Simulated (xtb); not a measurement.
# C4H8Si (SMILES CC1C=C[SiH2]1): GFN0-xTB

What is the energy change on altering one bond length of C4H8Si at GFN0-xTB? 

Program for the calculation: xtb 6.7.1.

9 further runs of the same task are left out: 9 set aside as unsound or not needed.

## (1) Starting point

The species is C4H8Si (13 atoms), meant as a singlet with charge 0. As SMILES, `CC1C=C[SiH2]1`. The coordinates come from a GFN2-xTB relaxation.

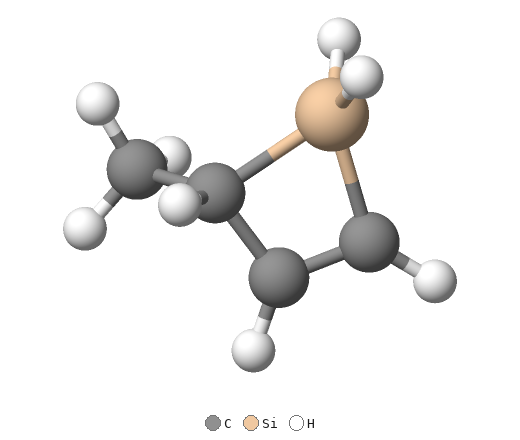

Viewed from a chosen angle; carbon grey, silicon light orange, hydrogen white.

## (2) Energy and forces at GFN0-xTB

File .CHRG:

```
0
```

File .UHF:

```
0
```

File geom.xyz:

```xyz
13
C4H8Si
C     -0.66939    -0.20397     1.53742
C      0.29553     0.32090     0.48410
C      1.01246    -0.76281    -0.28175
C      0.68308    -0.57687    -1.56213
Si    -0.41518     0.91851    -1.21779
H     -0.13300    -0.73305     2.32587
H     -1.38199    -0.89370     1.08863
H     -1.22366     0.61519     1.99217
H      1.00213     1.00303     0.96549
H      1.64500    -1.51964     0.16050
H      1.01047    -1.15553    -2.41167
H     -1.85797     0.75900    -1.39225
H      0.03253     2.22894    -1.68862
```

On the command line:

```sh
$ xtb geom.xyz --gfn0 --grad > geom.out 2> xtb.err
```

Output:

```text
* xtb version 6.7.1
[...]
[WARNING] Please study the warnings concerning your input carefully
-1- prog_main_parseArguments: The use of '--gfn0' is discouraged, please use '--gfn 0' next time
########################################################################
[...]
          :  # basis functions                  42          :
[...]
          :  # electrons                        28          :
[...]
 Zeroth order Hamiltonian       ...        0 min,  0.001 sec ( 10.157%)
[...]
         ::                     SUMMARY                     ::
         :::::::::::::::::::::::::::::::::::::::::::::::::::::
         :: total energy             -14.654326082762 Eh    ::
         :: gradient norm              0.021660345151 Eh/a0 ::
         :: HOMO-LUMO gap              3.890052199300 eV    ::
         ::.................................................::
         :: H0 energy                -14.834975684029 Eh    ::
         :: repulsion energy           0.235011156655 Eh    ::
         :: electrostat energy        -0.050715405072 Eh    ::
         :: -> Gsolv                   0.000000000000 Eh    ::
         ::    -> Gsasa                0.000000000000 Eh    ::
         ::    -> Gshift               0.000000000000 Eh    ::
         :: dispersion energy         -0.003646150316 Eh    ::
         :: short-range corr.          0.000000000000 Eh    ::
         :: add. restraining           0.000000000000 Eh    ::
         :: total charge              -0.000000000000 e     ::
         :::::::::::::::::::::::::::::::::::::::::::::::::::::
[...]
        14        2.0000           -0.4180335             -11.3753 (HOMO)
        15                         -0.2750767              -7.4852 (LUMO)
[...]
     #   Z          covCN         q      C6AA      α(0)
     1   6 C        3.755    -0.360    31.557     8.106
     2   6 C        3.820    -0.155    26.273     7.384
     3   6 C        3.314    -0.014    28.053     8.440
     4   6 C        2.859    -0.406    42.165    10.610
     5  14 Si       4.014     0.507   136.711    21.580
     6   1 H        0.924     0.118     1.631     1.997
     7   1 H        0.925     0.120     1.616     1.988
     8   1 H        0.925     0.107     1.723     2.053
     9   1 H        0.924     0.079     1.988     2.205
    10   1 H        0.926     0.071     2.079     2.255
    11   1 H        0.926     0.155     1.357     1.822
    12   1 H        0.919    -0.109     5.889     3.795
    13   1 H        0.919    -0.113     6.051     3.847
[...]
          | TOTAL ENERGY              -14.654326082762 Eh   |
          | GRADIENT NORM               0.021660345151 Eh/α |
          | HOMO-LUMO GAP               3.890052199300 eV   |
           -------------------------------------------------
[...]
```

Standard error:

```text
normal termination of xtb
```

Wall time 0.078 s (1 thread of AMD EPYC, shared host).

## (3) The distorted shape

File mol.xyz:

```xyz
13
start
C     -1.15186    -0.46641     2.06409
C      0.29553     0.32090     0.48410
C      1.01246    -0.76281    -0.28175
C      0.68308    -0.57687    -1.56213
Si    -0.41518     0.91851    -1.21779
H     -0.61547    -0.99549     2.85254
H     -1.86446    -1.15614     1.61530
H     -1.70613     0.35275     2.51884
H      1.00213     1.00303     0.96549
H      1.64500    -1.51964     0.16050
H      1.01047    -1.15553    -2.41167
H     -1.85797     0.75900    -1.39225
H      0.03253     2.22894    -1.68862
```

On the command line:

```sh
$ xtb mol.xyz --gfn 0 --json --chrg 0 --uhf 0 --grad --parallel 1 > run.log 2> xtb.err
```

Output:

```text
* xtb version 6.7.1
[...]
          :  # basis functions                  42          :
[...]
          :  # electrons                        28          :
[...]
 Zeroth order Hamiltonian       ...        0 min,  0.001 sec ( 10.300%)
[...]
         ::                     SUMMARY                     ::
         :::::::::::::::::::::::::::::::::::::::::::::::::::::
         :: total energy             -14.577031230635 Eh    ::
         :: gradient norm              0.051242288187 Eh/a0 ::
         :: HOMO-LUMO gap              2.313539944822 eV    ::
         ::.................................................::
         :: H0 energy                -14.733690572630 Eh    ::
         :: repulsion energy           0.221727501518 Eh    ::
         :: electrostat energy        -0.061451525264 Eh    ::
         :: -> Gsolv                   0.000000000000 Eh    ::
         ::    -> Gsasa                0.000000000000 Eh    ::
         ::    -> Gshift               0.000000000000 Eh    ::
         :: dispersion energy         -0.003616634258 Eh    ::
         :: short-range corr.          0.000000000000 Eh    ::
         :: add. restraining           0.000000000000 Eh    ::
         :: total charge              -0.000000000000 e     ::
         :::::::::::::::::::::::::::::::::::::::::::::::::::::
[...]
        14        2.0000           -0.4181905             -11.3795 (HOMO)
        15                         -0.3331694              -9.0660 (LUMO)
[...]
     #   Z          covCN         q      C6AA      α(0)
     1   6 C        2.839    -0.525    47.031    11.203
     2   6 C        2.910    -0.265    37.114     9.958
     3   6 C        3.312     0.041    26.836     8.259
     4   6 C        2.859    -0.410    42.308    10.628
     5  14 Si       4.011     0.524   136.136    21.535
     6   1 H        0.924     0.170     1.265     1.759
     7   1 H        0.925     0.172     1.254     1.751
     8   1 H        0.925     0.166     1.291     1.777
     9   1 H        0.924     0.118     1.630     1.997
    10   1 H        0.926     0.066     2.134     2.285
    11   1 H        0.926     0.156     1.351     1.818
    12   1 H        0.919    -0.102     5.625     3.709
    13   1 H        0.919    -0.111     5.956     3.817
[...]
          | TOTAL ENERGY              -14.577031230635 Eh   |
          | GRADIENT NORM               0.051242288187 Eh/α |
          | HOMO-LUMO GAP               2.313539944822 eV   |
           -------------------------------------------------
[...]
```

Standard error:

```text
normal termination of xtb
```

Run time: 0.076 s. Hardware: 1 thread of AMD EPYC, shared host.

## (4) Outcome

At GFN0-xTB:

| quantity | value |
| --- | --- |
| first shape: total energy | -14.65433 Eh |
| first shape: dipole moment | 0.84 D |
| first shape: HOMO energy | -11.38 eV |
| first shape: LUMO energy | -7.49 eV |
| first shape: HOMO–LUMO gap | 3.89 eV |
| first shape: dispersion energy | -9.57 kJ/mol |
| first shape: largest force on an atom | 0.557 eV/Å |
| first shape: mean polarisability (D4 model) | 76.1 bohr³ |
| distorted shape: total energy | -14.57703 Eh |
| distorted shape: dipole moment | 1.80 D |
| distorted shape: HOMO energy | -11.38 eV |
| distorted shape: LUMO energy | -9.07 eV |
| distorted shape: HOMO–LUMO gap | 2.31 eV |
| distorted shape: dispersion energy | -9.50 kJ/mol |
| distorted shape: largest force on an atom | 1.534 eV/Å |
| distorted shape: mean polarisability (D4 model) | 80.5 bohr³ |
| energy change with the C1–C2 bond stretched from 1.522 to 2.283 Å | 2.103 eV |

What this shows: With the C1–C2 bond stretched from 1.522 to 2.283 Å the energy rises by 2.10 eV (203 kJ/mol). The first shape isn't relaxed at this level, so the change isn't measured from a minimum. The largest force (first shape) is 0.56 eV/Å: the shape isn't a stationary point for this species at this level.
